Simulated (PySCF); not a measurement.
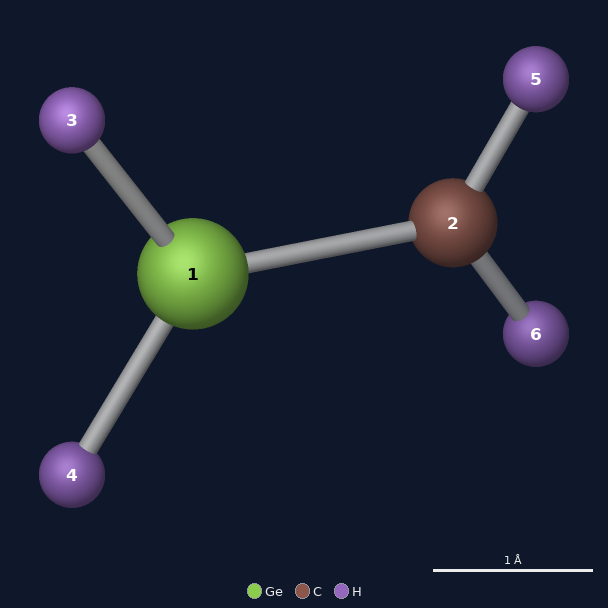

Orthographic view with a scale bar. The geometry was computed by an optimisation with PBE0-D4/def2-TZVP. No frequency run is at hand to confirm it as a minimum.

Reconstruct the coordinates (Å) as seen: x to the right, y up, z towards the viewer, origin at the mean of the atomic positions.

```xyz
6
CH4Ge
Ge  -0.74  -0.15   0.26
C    0.90   0.18  -0.31
H   -1.50   0.82   1.16
H   -1.50  -1.42  -0.11
H    1.43   1.08  -0.04
H    1.43  -0.52  -0.95
```

Cost: the PBE0-D4/def2-TZVP relaxation behind this (6 atoms in its input) took 16 s (wall time) on 4 threads of Arm Neoverse V2. The host was shared, so the time is rough.
